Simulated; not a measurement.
# HfGe3O8: the cell at several levels of theory, part 3 of 3

The system is HfGe3O8 built on the tetragonal host prototype, a generated structure that needn't be the ground state.

Plane waves.

## Step 4: Relaxation with PBEsol

Start: the result of step 2.

input.yaml

```yaml
crystal:
  lattice:
    - [3.7038834039, 0.0, 0.0]
    - [0.0, 6.0727366509, 0.0]
    - [0.0, 0.0, 6.3351240427]
  atoms:
    - { symbol: Hf, position: [0.5, 0.0, 0.5527348062] }
    - { symbol: Ge, position: [0.0, 0.7466888436, -0.0653217979] }
    - { symbol: O, position: [0.5, 0.7253626939, 0.3965453244] }
    - { symbol: O, position: [0.0, 0.0, 0.0931819494] }
    - { symbol: O, position: [0.0, 0.0, 0.6858267976] }
    - { symbol: O, position: [0.5, 0.7427711863, 0.8311642641] }
    - { symbol: Ge, position: [0.5, 0.5, 0.5742872592] }
    - { symbol: Ge, position: [0.0, 0.2533111564, -0.0653217979] }
    - { symbol: O, position: [0.5, 0.2746373061, 0.3965453244] }
    - { symbol: O, position: [0.0, 0.5, 0.0926390346] }
    - { symbol: O, position: [0.0, 0.5, 0.6765545718] }
    - { symbol: O, position: [0.5, 0.2572288137, 0.8311642641] }
kpoints:
  mp_grid: { grid: [6, 4, 4] }
hamiltonian:
  xc: pbesol
scf:
  occupations: { method: fermi_dirac, width: 0.02 }
relax:
  f_tol: 0.005
  cell: {}
```

Log:

```text
Engine: dft, x86_64-unknown-linux-gnu
Pseudopotentials: kind: paw
Pseudopotential: Hf, paw, valence charge 26, recommended cutoff 420 eV (normal), Hf.paw
Pseudopotential: Ge, paw, valence charge 14, recommended cutoff 420 eV (normal), Ge.paw
Pseudopotential: O, paw, valence charge 6, recommended cutoff 420 eV (normal), O.paw
Functional definition: PBEsol
  exchange = pbesol_x
  correlation = pbesol_c
Crystal: 12 atoms, lattice volume = 142.494 Å³
Basis set: ecut = 420 eV, 2781 PW (Γ), exchange–correlation on 50×90×90 points (8 copies of the dense FFT grid, shifted against one another)
Bands: 70, of which v1, the nominal top of the filled ones, is band 58 counted from 1 (57 counted from 0)
Symmetry: 4 space group operations
Space group: Pmm2 (ITA 25), of the structure as read, at distance tolerance 5.2e-5 Å
k-points: 36 of 96 (time reversal used)
Non-local potential: Hf, projectors of the file, l = 0: 3, l = 1: 2, l = 2: 2, l = 3: 3
Non-local potential: Ge, projectors of the file, l = 0: 2, l = 1: 2, l = 2: 3, l = 3: 1
Non-local potential: O, projectors of the file, l = 0: 2, l = 1: 2, l = 2: 1
PAW form: soft (Blöchl's): semilocal exchange-correlation on the pseudo side does not see the compensation charge
PAW frozen core: Hf, regenerated for the run's functional, and the local potential with it (the file was generated under x = pbe(κ = 0.804, μ = 0.2195149727645171), c = pbe(β = 0.06672455060314922))
PAW frozen core: Ge, regenerated for the run's functional, and the local potential with it (the file was generated under x = pbe(κ = 0.804, μ = 0.2195149727645171), c = pbe(β = 0.06672455060314922))
PAW frozen core: O, regenerated for the run's functional, and the local potential with it (the file was generated under x = pbe(κ = 0.804, μ = 0.2195149727645171), c = pbe(β = 0.06672455060314922))
PAW one-centre angular grid: Hf, 590 points (default); XC on 64 Gauss nodes
PAW one-centre angular grid: Ge, 590 points (default); XC on 64 Gauss nodes
PAW one-centre angular grid: O, 110 points (default); XC on 64 Gauss nodes
Initial density: superposition of atomic densities (neutral atoms: chi_scale 0, normalization atom), corrected by the library's trained network
Initial wavefunctions: pseudopotential atomic-orbital guess
Functional: x = pbesol(κ = 0.804, μ = 0.12345679012345678), c = pbesol(β = 0.046)
SCF iter   1: F=—  HF=-32848.394363 eV  |F-HF|=—  |Δ(HF+E_count)|=         —  Δρ=1.60e-2  dr2=2.94e-1  ethr=1.77e-3  ⟨swp⟩=6.3  Hψ=9188  notcnv=0  defer=26
preconditioner: auto → Resta (q_TF=auto, 2.636 Å⁻¹)  ε∞=3.9  [insulator: Δε(μ)=1.955 eV  Ē_g=19.554 eV  σ=0.020 eV  W_gap=1.00  n_scr=42 (ndim 8)  ℏωp=33.2 eV  f_vac=0.128  D(μ)=0.00/eV (n_scr^D=0)  ε∞_Penn≈3.9]
SCF iter   2: F=—  HF=-32848.316487 eV  |F-HF|=—  |Δ(HF+E_count)|=   7.79e-2  Δρ=2.73e-3  dr2=5.38e-3  ethr=2.53e-4  ⟨swp⟩=2.0  Hψ=4205  notcnv=0  defer=211
SCF iter   3: F=—  HF=-32848.316508 eV  |F-HF|=—  |Δ(HF+E_count)|=   2.15e-5  Δρ=1.27e-3  dr2=1.49e-3  ethr=4.64e-6  ⟨swp⟩=2.0  Hψ=4472  notcnv=0  defer=211
SCF iter   4: F=—  HF=-32848.316975 eV  |F-HF|=—  |Δ(HF+E_count)|=   4.67e-4  Δρ=6.54e-4  dr2=4.57e-4  ethr=1.28e-6  ⟨swp⟩=2.0  Hψ=4395  notcnv=0  defer=211
SCF iter   5: F=—  HF=-32848.317126 eV  |F-HF|=—  |Δ(HF+E_count)|=   1.51e-4  Δρ=1.52e-4  dr2=3.28e-5  ethr=3.94e-7  ⟨swp⟩=2.0  Hψ=3510  notcnv=0  defer=211
SCF iter   6: F=—  HF=-32848.316904 eV  |F-HF|=—  |Δ(HF+E_count)|=   2.21e-4  Δρ=7.11e-5  dr2=6.32e-6  ethr=2.83e-8  ⟨swp⟩=2.0  Hψ=4239  notcnv=0  defer=211
SCF iter   7: F=—  HF=-32848.316907 eV  |F-HF|=—  |Δ(HF+E_count)|=   2.79e-6  Δρ=2.91e-5  dr2=1.18e-6  ethr=5.45e-9  ⟨swp⟩=2.0  Hψ=4394  notcnv=0  defer=211
SCF iter   8: F=—  HF=-32848.316907 eV  |F-HF|=—  |Δ(HF+E_count)|=   1.25e-7  Δρ=1.38e-5  dr2=2.84e-7  ethr=1.01e-9  ⟨swp⟩=2.0  Hψ=4396  notcnv=0  defer=211
SCF iter   9: F=-32848.316907 eV  HF=-32848.316907 eV  |F-HF|=9.80e-9  |Δ(HF+E_count)|=   7.57e-8  Δρ=3.63e-6  dr2=2.48e-8  ethr=8.62e-11  ⟨swp⟩=4.2  Hψ=7962  notcnv=0
SCF 1 converged in 9 iterations: F = -32848.316907 eV  dr2 = 2.48e-8
relax step   1: F+E_penalty+E_count = -32848.31690742 eV  Δ(F+E_penalty+E_count) = +0.000e0 eV  max|allowed force component| = 3.081e-1 eV/Å  Δτ_max = 0.0000 Å  P = -5.711 GPa  Ω = 142.494 Å³  (9 SCF iters, dr2 threshold 1.00e-7 eV, accepted)
[... from here on, the SCF cycles and remarks between the steps are left out ...]
relax step   2: F+E_penalty+E_count = -32848.46099704 eV  Δ(F+E_penalty+E_count) = -1.441e-1 eV  max|allowed force component| = 3.244e-1 eV/Å  Δτ_max = 0.1005 Å  P = -0.648 GPa  Ω = 133.557 Å³  energy of the carried Pulay correction = +4.295e-2 eV  (9 SCF iters, dr2 threshold 1.20e-6 eV, accepted)
relax step   3: F+E_penalty+E_count = -32848.49741500 eV  Δ(F+E_penalty+E_count) = -3.642e-2 eV  max|allowed force component| = 3.687e-1 eV/Å  Δτ_max = 0.0296 Å  P = +1.043 GPa  Ω = 130.680 Å³  energy of the carried Pulay correction = +5.737e-2 eV  (7 SCF iters, dr2 threshold 1.20e-6 eV, accepted)
relax step   4: F+E_penalty+E_count = -32848.51764132 eV  Δ(F+E_penalty+E_count) = -2.023e-2 eV  max|allowed force component| = 2.303e-1 eV/Å  Δτ_max = 0.0391 Å  P = +0.996 GPa  Ω = 129.039 Å³  energy of the carried Pulay correction = +6.574e-2 eV  (7 SCF iters, dr2 threshold 1.20e-6 eV, accepted)
relax step   5: F+E_penalty+E_count = -32848.53441698 eV  Δ(F+E_penalty+E_count) = -1.678e-2 eV  max|allowed force component| = 7.953e-2 eV/Å  Δτ_max = 0.0556 Å  P = +0.159 GPa  Ω = 127.666 Å³  energy of the carried Pulay correction = +7.282e-2 eV  (7 SCF iters, dr2 threshold 1.20e-6 eV, accepted)
relax step   6: F+E_penalty+E_count = -32848.54020102 eV  Δ(F+E_penalty+E_count) = -5.784e-3 eV  max|allowed force component| = 5.726e-2 eV/Å  Δτ_max = 0.0268 Å  P = +0.215 GPa  Ω = 126.724 Å³  energy of the carried Pulay correction = +7.772e-2 eV  (7 SCF iters, dr2 threshold 3.95e-7 eV, accepted)
relax step   7: F+E_penalty+E_count = -32848.53874829 eV  Δ(F+E_penalty+E_count) = +1.453e-3 eV  max|allowed force component| = 4.033e-2 eV/Å  Δτ_max = 0.0090 Å  P = -0.154 GPa  Ω = 127.150 Å³  energy of the carried Pulay correction = +7.550e-2 eV  (6 SCF iters, dr2 threshold 5.61e-7 eV, accepted)
relax step   8: F+E_penalty+E_count = -32848.53925260 eV  Δ(F+E_penalty+E_count) = -5.043e-4 eV  max|allowed force component| = 1.897e-2 eV/Å  Δτ_max = 0.0023 Å  P = -0.046 GPa  Ω = 127.118 Å³  energy of the carried Pulay correction = +7.567e-2 eV  (5 SCF iters, dr2 threshold 4.84e-7 eV, accepted)
relax step   9: F+E_penalty+E_count = -32848.54012694 eV  Δ(F+E_penalty+E_count) = -8.743e-4 eV  max|allowed force component| = 1.325e-2 eV/Å  Δτ_max = 0.0031 Å  P = +0.030 GPa  Ω = 126.966 Å³  energy of the carried Pulay correction = +7.645e-2 eV  (7 SCF iters, dr2 threshold 2.46e-8 eV, accepted)
relax step  10: F+E_penalty+E_count = -32848.54024815 eV  Δ(F+E_penalty+E_count) = -1.212e-4 eV  max|allowed force component| = 2.424e-2 eV/Å  Δτ_max = 0.0022 Å  P = -0.028 GPa  Ω = 126.943 Å³  energy of the carried Pulay correction = +7.658e-2 eV  (6 SCF iters, dr2 threshold 1.10e-8 eV, rejected (line search))
relax step  11: F+E_penalty+E_count = -32848.54012090 eV  Δ(F+E_penalty+E_count) = +6.039e-6 eV  max|allowed force component| = 5.220e-3 eV/Å  Δτ_max = 0.0011 Å  P = +0.003 GPa  Ω = 126.973 Å³  energy of the carried Pulay correction = +7.642e-2 eV  (8 SCF iters, accepted)
relax step  12: F+E_penalty+E_count = -32848.54023167 eV  Δ(F+E_penalty+E_count) = -1.108e-4 eV  max|allowed force component| = 3.588e-3 eV/Å  Δτ_max = 0.0007 Å  P = -0.003 GPa  Ω = 126.952 Å³  energy of the carried Pulay correction = +7.653e-2 eV  (6 SCF iters, dr2 threshold 1.70e-9 eV, accepted)
relax step  13: F+E_penalty+E_count = -32848.50513484 eV  Δ(F+E_penalty+E_count) = +3.510e-2 eV  max|allowed force component| = 2.713e-3 eV/Å  Δτ_max = 0.0000 Å  P = -0.501 GPa  Ω = 126.952 Å³  stress off target by 6.95e-1 GPa  SCF on the basis re-selected at this cell (its energy is not comparable with the rows above)  (8 SCF iters)
relax step  14: F+E_penalty+E_count = -32848.51805053 eV  Δ(F+E_penalty+E_count) = -1.292e-2 eV  max|allowed force component| = 6.691e-2 eV/Å  Δτ_max = 0.0344 Å  P = +0.524 GPa  Ω = 125.092 Å³  energy of the carried Pulay correction = +9.924e-3 eV  (7 SCF iters, dr2 threshold 1.20e-6 eV, accepted)
relax step  15: F+E_penalty+E_count = -32848.51689305 eV  Δ(F+E_penalty+E_count) = +1.157e-3 eV  max|allowed force component| = 2.096e-2 eV/Å  Δτ_max = 0.0038 Å  P = -0.004 GPa  Ω = 125.453 Å³  energy of the carried Pulay correction = +8.076e-3 eV  (5 SCF iters, dr2 threshold 1.04e-6 eV, accepted)
relax step  16: F+E_penalty+E_count = -32848.51740686 eV  Δ(F+E_penalty+E_count) = -5.138e-4 eV  max|allowed force component| = 1.514e-2 eV/Å  Δτ_max = 0.0051 Å  P = -0.046 GPa  Ω = 125.361 Å³  energy of the carried Pulay correction = +8.538e-3 eV  (6 SCF iters, dr2 threshold 2.75e-8 eV, accepted)
relax step  17: F+E_penalty+E_count = -32848.51734203 eV  Δ(F+E_penalty+E_count) = +6.483e-5 eV  max|allowed force component| = 5.565e-3 eV/Å  Δτ_max = 0.0019 Å  P = +0.005 GPa  Ω = 125.377 Å³  energy of the carried Pulay correction = +8.439e-3 eV  (6 SCF iters, dr2 threshold 1.43e-8 eV, accepted)
relax step  18: F+E_penalty+E_count = -32848.51726280 eV  Δ(F+E_penalty+E_count) = +7.922e-5 eV  max|allowed force component| = 3.013e-3 eV/Å  Δτ_max = 0.0005 Å  P = -0.003 GPa  Ω = 125.393 Å³  energy of the carried Pulay correction = +8.357e-3 eV  (5 SCF iters, dr2 threshold 1.94e-9 eV, accepted)
relax step  19: F+E_penalty+E_count = -32848.51027690 eV  Δ(F+E_penalty+E_count) = +6.986e-3 eV  max|allowed force component| = 3.153e-3 eV/Å  Δτ_max = 0.0000 Å  P = -0.072 GPa  Ω = 125.393 Å³  stress off target by 1.46e-1 GPa  SCF on the basis re-selected at this cell (its energy is not comparable with the rows above)  (6 SCF iters)
relax step  20: F+E_penalty+E_count = -32848.51195894 eV  Δ(F+E_penalty+E_count) = -1.682e-3 eV  max|allowed force component| = 5.833e-3 eV/Å  Δτ_max = 0.0064 Å  P = +0.009 GPa  Ω = 125.119 Å³  energy of the carried Pulay correction = +1.506e-3 eV  (7 SCF iters, dr2 threshold 5.36e-8 eV, accepted)
relax step  21: F+E_penalty+E_count = -32848.51212983 eV  Δ(F+E_penalty+E_count) = -1.709e-4 eV  max|allowed force component| = 2.776e-3 eV/Å  Δτ_max = 0.0014 Å  P = +0.002 GPa  Ω = 125.088 Å³  energy of the carried Pulay correction = +1.670e-3 eV  (7 SCF iters, dr2 threshold 2.13e-9 eV, accepted)
relax step  22: F+E_penalty+E_count = -32848.51036851 eV  Δ(F+E_penalty+E_count) = +1.761e-3 eV  max|allowed force component| = 2.709e-3 eV/Å  Δτ_max = 0.0000 Å  P = -0.007 GPa  Ω = 125.088 Å³  stress off target by 2.78e-2 GPa  SCF on the basis re-selected at this cell (its energy is not comparable with the rows above)  (5 SCF iters)
basis re-selected at this cell: Δ(F+E_penalty+E_count) = +1.761e-3 eV, ΔP = -0.009 GPa vs the last step (what re-selecting the basis moved, of the pressure what is left beyond the Pulay correction that the steps carried, after the strain that the cell walked since its last selection, with what the two solves' SCF thresholds leave and, on support functions, any second-order correction that the steps lacked; it is no measure of the basis error at this ecutwfc). This SCF's stress stands 2.78e-2 GPa from its target on what of the cell is left free (relax.cell.stress_tol is 5.00e-2 GPa) and its largest allowed force component is 2.71e-3 eV/Å (relax.f_tol is 5.00e-3 eV/Å): within both
SCF converged after 5 iterations
Free energy (F): -32848.510369 eV
Harris-Foulkes:  -32848.510369 eV  (|F-HF|=7.28e-12)
Internal energy: -32848.510369 eV  (E = F + TS)
E sigma→0 (E₀):  -32848.510369 eV
Fermi energy:    11.115296 eV
--- Per-component energies (eV) ---
  E_band       = -405.173119
  E_kinetic    = 2161.691397
  E_local      = -15225.966139  (includes V_loc(G=0)·N_el)
  E_nonlocal   = 429.099531
  E_hartree    = 6637.063892
  E_xc         = -1102.757959
  E_vxc        = -1205.833229  (∫ρ·V_xc dr)
  E_paw        = -13983.656775  (= ΣΔE_a)
  E_vpaw       = 161.687149  (= ΣTr[D̂ρ^β])
  E_aug_tail   = 0.020675  (compensation charges beyond the density's cutoff)
  E_ewald      = -11768.292194
  E_core_change = 4.287204  (= ΣΔE_core)
  E_smearing   = -0.000000  (= −TS)
  E_closure    = -0.000000  (closes the sum)
  Σ components = -32848.510369   (vs F -32848.510369, Δ=0.00e0)
--- Forces (eV/Å), atoms counted from 1 ---
  atom   1  Hf     0.00000000     0.00000000     0.00102868
  atom   2  Ge    -0.00000000     0.00096997    -0.00139616
  atom   3  O      0.00000000    -0.00130674     0.00077556
  atom   4  O      0.00000000     0.00000000     0.00006670
  atom   5  O      0.00000000     0.00000000     0.00166722
  atom   6  O      0.00000000    -0.00035414     0.00015068
  atom   7  Ge     0.00000000     0.00000000    -0.00270899
  atom   8  Ge     0.00000000    -0.00096997    -0.00139616
  atom   9  O      0.00000000     0.00130674     0.00077556
  atom  10  O      0.00000000     0.00000000    -0.00056474
  atom  11  O      0.00000000     0.00000000     0.00144866
  atom  12  O      0.00000000     0.00035414     0.00015068
  max |Σ_I F_I| component: 2.29e-6 eV/Å
--- Stress (GPa, compression-positive) ---
       -0.015115       0.000000       0.000000
        0.000000       0.022304       0.000000
        0.000000       0.000000      -0.027800
  P = ⅓ Tr σ = -0.0069 GPa (-0.069 kbar)
--- Band table (eV; the first three rows and the last of 36) ---
  k-point 0: bands = ["-49.8188", "-18.8361", "-18.7949", "-18.6398", "-14.1030", "-14.0579", "-13.9880", "-13.9139", "-13.9098", "-13.9004", "-13.8944", "-13.8052", "-13.7753", "-13.7444", "-13.6537", "-13.6357", "-13.4383", "-13.3970", "-13.3721", "-9.7284", "-7.9425", "-7.6591", "-7.1736", "-6.8752", "-6.3865", "-6.0583", "-5.7414", "0.3123", "0.3276", "0.3399", "0.3592", "0.3611", "0.3726", "0.3837", "2.2708", "3.5505", "3.6740", "4.1760", "4.8007", "5.2503", "5.4823", "5.6648", "5.8216", "5.9099", "7.0665", "7.3484", "7.5339", "7.8887", "8.0991", "8.3961", "8.5942", "8.8289", "8.8472", "9.0727", "9.4580", "9.6261", "9.8790", "10.0642", "11.9528", "13.4061", "13.9745", "16.0461", "16.7074", "16.9923", "17.8598", "18.6214", "18.6229", "19.4598", "19.9391", "20.0382"]
[... 3 lines left out ...]
--- Relaxed structure (19 steps of the walk, 18 accepted, 3 SCFs on fresh bases) ---
  F+E_penalty+E_count = -32848.51036851 eV   max|allowed force component| = 2.709e-3 eV/Å   (the final SCF, on the basis selected at the relaxed cell)
  cell:  # Å, volume = 125.0884 Å³
    - [3.6119093978886676, 0.0, 0.0]
    - [0.0, 6.143602889518285, 0.0]
    - [0.0, 0.0, 5.637119102341602]
  atoms:
    - { symbol: Hf, position: [0.5000000000000001, -2.8826126642581343e-21, 0.5214412511457156] }
    - { symbol: Ge, position: [-4.671658083481949e-36, 0.7472728687609546, -0.04362086525019037] }
    - { symbol: O, position: [0.5000000000000001, 0.7229715704523904, 0.3602009530195518] }
    - { symbol: O, position: [1.0155778442352065e-36, -2.8826126642581343e-21, 0.1397463730878758] }
    - { symbol: O, position: [1.0155778442352065e-36, -2.8826126642581343e-21, 0.686639559161648] }
    - { symbol: O, position: [0.5000000000000001, 0.7458545799310652, 0.8370951964599674] }
    - { symbol: Ge, position: [0.5000000000000001, 0.5, 0.5547401506566634] }
    - { symbol: Ge, position: [-3.067045089590324e-35, 0.25272713123904567, -0.04362086525019037] }
    - { symbol: O, position: [0.5000000000000001, 0.27702842954760976, 0.3602009530195518] }
    - { symbol: O, position: [1.0155778442352065e-36, 0.5, 0.12205653794847106] }
    - { symbol: O, position: [1.0155778442352065e-36, 0.5, 0.6680255595409694] }
    - { symbol: O, position: [0.5000000000000001, 0.25414542006893487, 0.8370951964599674] }
```

Wall time 41 s (1 × NVIDIA H100 80GB HBM3 with 2 threads of AMD EPYC 7R13 (Zen 3), shared host); peak host memory 1.2 GiB.

The path of the relaxation:

| step | energy change (meV/atom) | largest force (eV/Å) | pressure (GPa) | volume (Å³/atom) |
| --- | --- | --- | --- | --- |
| 1 | 0.0 | 0.3081 | -5.71 | 11.875 |
| 2 | -12.0 | 0.3244 | -0.65 | 11.130 |
| 3 | -15.0 | 0.3687 | 1.04 | 10.890 |
| 4 | -16.7 | 0.2303 | 1.00 | 10.753 |
| 5 | -18.1 | 0.0795 | 0.16 | 10.639 |
| 6 | -18.6 | 0.0573 | 0.22 | 10.560 |
| 7 | -18.5 | 0.0403 | -0.15 | 10.596 |
| 8 | -18.5 | 0.0190 | -0.05 | 10.593 |
| 9 | -18.6 | 0.0133 | 0.03 | 10.581 |
| 10* | -18.6 | 0.0242 | -0.03 | 10.579 |
| 11 | -18.6 | 0.0052 | 0.00 | 10.581 |
| 12 | -18.6 | 0.0036 | 0.00 | 10.579 |
| 13 | -15.7 | 0.0027 | -0.50 | 10.579 |
| 14 | -16.8 | 0.0669 | 0.52 | 10.424 |
| 15 | -16.7 | 0.0210 | 0.00 | 10.454 |
| 16 | -16.7 | 0.0151 | -0.05 | 10.447 |
| 17 | -16.7 | 0.0056 | 0.00 | 10.448 |
| 18 | -16.7 | 0.0030 | 0.00 | 10.449 |
| 19 | -16.1 | 0.0032 | -0.07 | 10.449 |
| 20 | -16.3 | 0.0058 | 0.01 | 10.427 |
| 21 | -16.3 | 0.0028 | 0.00 | 10.424 |
| 22 | -16.1 | 0.0027 | -0.01 | 10.424 |

A star marks a trial step that the optimiser took back.

Steps 13, 19, 22 solve the same cell on a plane-wave basis chosen anew, so the energy can jump there without a move.

The table lists every geometry solved, with passes on a fresh basis, whose energies don't compare exactly with the rows above.

Edges and angles are those of the input's own cell, so that the axes keep their names.

|  | before | after | change |
| --- | --- | --- | --- |
| a (Å) | 3.704 | 3.612 | -2.48 % |
| b (Å) | 6.073 | 6.144 | +1.17 % |
| c (Å) | 6.335 | 5.637 | -11.02 % |
| α (°) | 90.000 | 90.000 | +0.00 % |
| β (°) | 90.000 | 90.000 | +0.00 % |
| γ (°) | 90.000 | 90.000 | +0.00 % |
| volume (Å³/atom) | 11.875 | 10.424 | -12.21 % |
| shortest distance (Å) | 1.772 | 1.755 | -0.99 % |
| space group | Pmm2 | Pmm2 | same |

## Step 5: Results

What follows sums up all 3 parts.

```
 level  a (Å)  b (Å)  c (Å)  volume (Å³/atom)  space group  SCF geometries
   PBE  3.704  6.073  6.335            11.875         Pmm2              49
r2SCAN  3.559  6.175  5.695            10.430         Pmm2              15
PBEsol  3.612  6.144  5.637            10.424         Pmm2              22
```

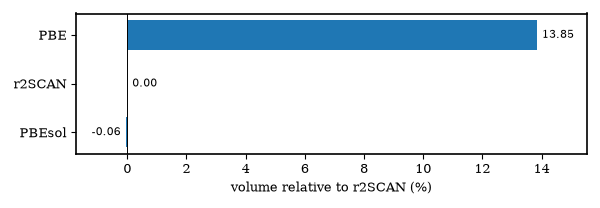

Relaxed volume of each level against r2SCAN.

What this shows: The first relaxation changed the volume by +55.7 % from the start. The volume runs from PBEsol (least) to PBE (most), a spread of 13.9 %, or 4.4 % in length if all axes shared it alike. The meshes differ: PBE 8×4×6, r2SCAN 6×4×4, PBEsol 6×4×4.
